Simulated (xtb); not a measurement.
Si$_{2}$N$_{2}$H$_{7}$: frequency calculation (part 2 of 2)

The same run, continued: Si$_{2}$N$_{2}$H$_{7}$, multiplicity 2, SMILES N[Si](N)[SiH3]; GFN2-xTB (xtb 6.7.1 later snapshot). The geometry was optimised with GFN2-xTB. The settings are looser than a standard set-up, so the numbers are not reference values.

Geometry of the input (Å):
```
N  -0.7856  1.4592  0.7161
Si -0.3416  -0.2156  0.5885
N  1.2477  -0.1687  1.2896
Si -0.2497  -0.8790  -1.6028
H  -0.4431  2.0298  1.4711
H  -1.7102  1.7492  0.4482
H  1.4692  0.4805  2.0261
H  1.7589  -1.0257  1.4128
H  -1.6393  -0.8495  -2.0804
H  0.1597  -2.2901  -1.5689
H  0.5340  -0.2901  -2.7004
```

## What the program printed, continued
```
 ---------------------------------------------------------------------------
     #   Z sym  total        # sym  WBO       # sym  WBO       # sym  WBO
 ---------------------------------------------------------------------------
     1   7      3.187 --     2      1.136     6      0.980     5      0.970
     2  14      3.325 --     1      1.136     3      1.135     4      0.968
     3   7      3.187 --     2      1.135     8      0.980     7      0.970
     4  14      3.764 --     2      0.968     9      0.895    10      0.895
                            11      0.895
     5   1      0.980 --     1      0.970
     6   1      0.983 --     1      0.980
     7   1      0.980 --     3      0.970
     8   1      0.983 --     3      0.980
     9   1      0.974 --     4      0.895
    10   1      0.974 --     4      0.895
    11   1      0.990 --     4      0.895
 ---------------------------------------------------------------------------

Topologies differ in total number of bonds
Writing topology from bond orders to xtbtopo.mol

molecular dipole:
                 x           y           z       tot (Debye)
Molecule has the following symmetry elements: (sigma)
It seems to be the Cs point group
 q only:       -0.147       0.076       0.731
   full:        0.076       0.386       0.831       2.338
molecular quadrupole (traceless):
                xx          xy          yy          xz          yz          zz
 q only:        1.011      -0.670      -0.255      -1.001      -1.952      -0.756
  q+dip:        0.808      -2.659      -0.645       0.145      -0.918      -0.163
   full:        1.051      -3.482      -0.013       1.576       0.095      -1.038

           -------------------------------------------------
          |               Frequency Printout                |
           -------------------------------------------------
 projected vibrational frequencies (cm⁻¹)
eigval :       -0.00    -0.00    -0.00     0.00     0.00     0.00
eigval :       32.31    83.15   139.88   160.91   195.73   252.95
eigval :      376.74   398.61   450.93   454.36   483.07   728.12
eigval :      766.30   794.21   810.98   856.18   868.29   883.60
eigval :     1518.26  1533.26  2154.37  2190.58  2194.78  3481.72
eigval :     3483.66  3530.93  3534.58
 reduced masses (amu)
    1:      4.39    2:      6.54    3:      4.43    4:      6.21    5:      5.18    6:      6.39
    7:      1.26    8:      1.07    9:      2.29   10:      3.39   11:      1.13   12:      3.20
   13:      1.25   14:      1.23   15:      1.40   16:      1.16   17:      4.30   18:      1.18
   19:      1.45   20:      1.07   21:      1.07   22:      1.30   23:      3.27   24:      2.51
   25:      1.12   26:      1.11   27:      1.05   28:      1.05   29:      1.02   30:      1.05
   31:      1.05   32:      1.09   33:      1.09
 IR intensities (km·mol⁻¹)
    1:      0.23    2:      0.11    3:      0.51    4:      0.55    5:      0.66    6:      0.21
    7:      1.91    8:      0.72    9:      2.10   10:      0.20   11:     25.12   12:     13.70
   13:     16.63   14:     52.68   15:    160.29   16:     43.26   17:     45.28   18:      0.22
   19:     26.87   20:    423.30   21:    514.78   22:      8.74   23:    140.77   24:    270.59
   25:     52.92   26:     33.25   27:    426.45   28:    505.03   29:    140.10   30:      0.71
   31:      2.82   32:      0.81   33:      4.18
 Raman intensities (Ä⁴*amu⁻¹)
    1:      0.00    2:      0.00    3:      0.00    4:      0.00    5:      0.00    6:      0.00
    7:      0.00    8:      0.00    9:      0.00   10:      0.00   11:      0.00   12:      0.00
   13:      0.00   14:      0.00   15:      0.00   16:      0.00   17:      0.00   18:      0.00
   19:      0.00   20:      0.00   21:      0.00   22:      0.00   23:      0.00   24:      0.00
   25:      0.00   26:      0.00   27:      0.00   28:      0.00   29:      0.00   30:      0.00
   31:      0.00   32:      0.00   33:      0.00
 output can be read by thermo (or use thermo option).
 writing <g98.out> molden fake output.
 recommended (thermochemical) frequency scaling factor: 1.0
           -------------------------------------------------
          |             Thermodynamic Functions             |
           -------------------------------------------------

cs  symmetry found (for desy threshold:  0.10E+00) used in thermo

          ...................................................
          :                      SETUP                      :
          :.................................................:
          :  # frequencies                          27      :
          :  # imaginary freq.                       0      :
          :  linear?                             false      :
          :  only rotor calc.                    false      :
          :  symmetry                               cs      :
          :  rotational number                       1      :
          :  scaling factor                  1.0000000      :
          :  rotor cutoff                   50.0000000 cm⁻¹ :
          :  imag. cutoff                  -20.0000000 cm⁻¹ :
          :.................................................:

    mode    ω/cm⁻¹     T·S(HO)/kcal·mol⁻¹    T·S(FR)/kcal·mol⁻¹   T·S(vib)
   ------------------------------------------------------------------------
       1     32.31    -1.69421 ( 14.84%)    -1.18499 ( 85.16%)    -1.26058
       2     83.15    -1.13748 ( 88.44%)    -0.90552 ( 11.56%)    -1.11066
       3    139.88    -0.83647 ( 98.39%)    -0.75157 (  1.61%)    -0.83510
       4    160.91    -0.75703 ( 99.08%)    -0.71011 (  0.92%)    -0.75660
       5    195.73    -0.64785 ( 99.58%)    -0.65212 (  0.42%)    -0.64787
       6    252.95    -0.50981 ( 99.85%)    -0.57617 (  0.15%)    -0.50991
   ------------------------------------------------------------------------

   temp. (K)  partition function   enthalpy   heat capacity  entropy
                                   cal/mol     cal/K/mol   cal/K/mol   J/K/mol
 298.15  VIB   417.                 3712.575     21.921     22.891
         ROT  0.139E+06              888.727      2.981     26.515
         INT  0.580E+08             4601.302     24.902     49.407
         TR   0.267E+26             1481.212      4.968     39.445
         TOT                        6082.5148    29.8703    88.8513   371.7537

       T/K    H(0)-H(T)+PV         H(T)/Eh          T*S/Eh         G(T)/Eh
   ------------------------------------------------------------------------
    298.15    0.969310E-02    0.834111E-01    0.422161E-01    0.411950E-01
   ------------------------------------------------------------------------

         :::::::::::::::::::::::::::::::::::::::::::::::::::::
         ::                  THERMODYNAMIC                  ::
         :::::::::::::::::::::::::::::::::::::::::::::::::::::
         :: total free energy         -12.794890677176 Eh   ::
         ::.................................................::
         :: total energy              -12.836085653767 Eh   ::
         :: zero point energy           0.073717970596 Eh   ::
         :: G(RRHO) w/o ZPVE           -0.032522994005 Eh   ::
         :: G(RRHO) contrib.            0.041194976591 Eh   ::
         :::::::::::::::::::::::::::::::::::::::::::::::::::::

           -------------------------------------------------
          | TOTAL ENERGY              -12.836085653767 Eh   |
          | TOTAL ENTHALPY            -12.752674578803 Eh   |
          | TOTAL FREE ENERGY         -12.794890677176 Eh   |
          | GRADIENT NORM               0.000039658396 Eh/α |
          | HOMO-LUMO GAP               2.564702844374 eV   |
           -------------------------------------------------

------------------------------------------------------------------------
------------------------------------------------------------------------
 total:
 *  cpu-time:     0 d,  0 h,  0 min,  0.335 sec
 * ratio c/w:     0.999 speedup
 SCF:
 *  cpu-time:     0 d,  0 h,  0 min,  0.006 sec
 * ratio c/w:     0.981 speedup
 analytical hessian:
 *  cpu-time:     0 d,  0 h,  0 min,  0.321 sec
 * ratio c/w:     1.000 speedup
```

## File vibspectrum
```
$vibrational spectrum
#  mode     symmetry     wave number   IR intensity    selection rules
#                         cm**(-1)      (km*mol⁻¹)        IR
     1                      -0.00         0.00000          -
     2                      -0.00         0.00000          -
     3                      -0.00         0.00000          -
     4                       0.00         0.00000          -
     5                       0.00         0.00000          -
     6                       0.00         0.00000          -
     7        a             32.31         1.90940         YES
     8        a             83.15         0.72242         YES
     9        a            139.88         2.10213         YES
    10        a            160.91         0.19917         YES
    11        a            195.73        25.12282         YES
    12        a            252.95        13.70104         YES
    13        a            376.74        16.63263         YES
    14        a            398.61        52.68351         YES
    15        a            450.93       160.29388         YES
    16        a            454.36        43.26061         YES
    17        a            483.07        45.27578         YES
    18        a            728.12         0.22299         YES
    19        a            766.30        26.87013         YES
    20        a            794.21       423.29842         YES
    21        a            810.98       514.77622         YES
    22        a            856.18         8.73545         YES
    23        a            868.29       140.77464         YES
    24        a            883.60       270.59469         YES
    25        a           1518.26        52.92175         YES
    26        a           1533.26        33.25223         YES
    27        a           2154.37       426.44799         YES
    28        a           2190.58       505.03299         YES
    29        a           2194.78       140.10086         YES
    30        a           3481.72         0.71320         YES
    31        a           3483.66         2.81911         YES
    32        a           3530.93         0.81026         YES
    33        a           3534.58         4.17752         YES
$end
```

## Standard error
```
normal termination of xtb
```

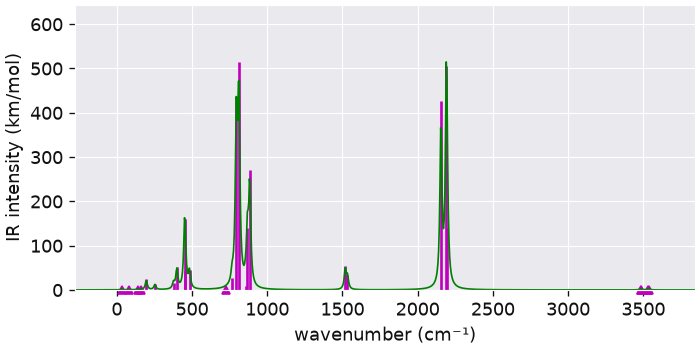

Harmonic infrared spectrum, unscaled: sticks (degenerate modes added up, dark ones marked on the axis) with a Lorentzian envelope of 16 cm⁻¹ full width, scaled to the tallest stick. 27 modes from 32 to 3535 cm⁻¹, none imaginary. The strongest line is at 811 cm⁻¹ (515 km/mol).

## Key numbers

| quantity | value |
| --- | --- |
| outcome | converged |
| electrons treated | 25 |
| total energy | −12.836086 hartree |
| dispersion energy | −0.007179 hartree |
| basis functions | 35 |
| zero-point energy | 0.073718 hartree |
| dipole moment | 2.34 D |
| wavenumbers, lowest and highest | 32 and 3535 cm⁻¹ |
| peak memory | 0.073 GiB |

## Remarks

Settings noted for this run: method = gfn2-xtb; task = frequencies; x = {"hess_step": 0.05}; geo = {"prev": "A"}. These settings are looser than, or depart from, a standard set-up, so the numbers are not reference values for this system. Also noted for this run: no spin polarisation: high-spin states lie too high.
